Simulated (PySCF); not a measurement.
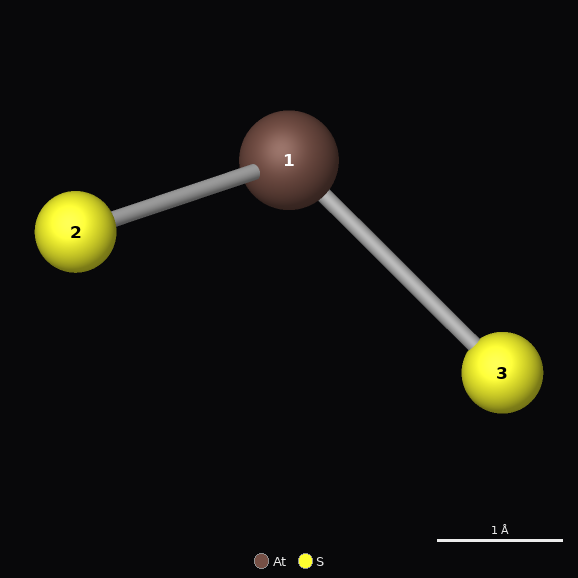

Numbered structure. State: charge −1, singlet. The computed structure is the end point of a PBE0/def2-TZVPD with core potentials optimisation.

Give the bond lengths.

| bond | length (Å) |
| --- | --- |
| At1–S2 | 2.432 |
| At1–S3 | 2.432 |

Time and hardware: the run behind this (3 atoms in its input) needed 31 s on 4 threads (processor not recorded).
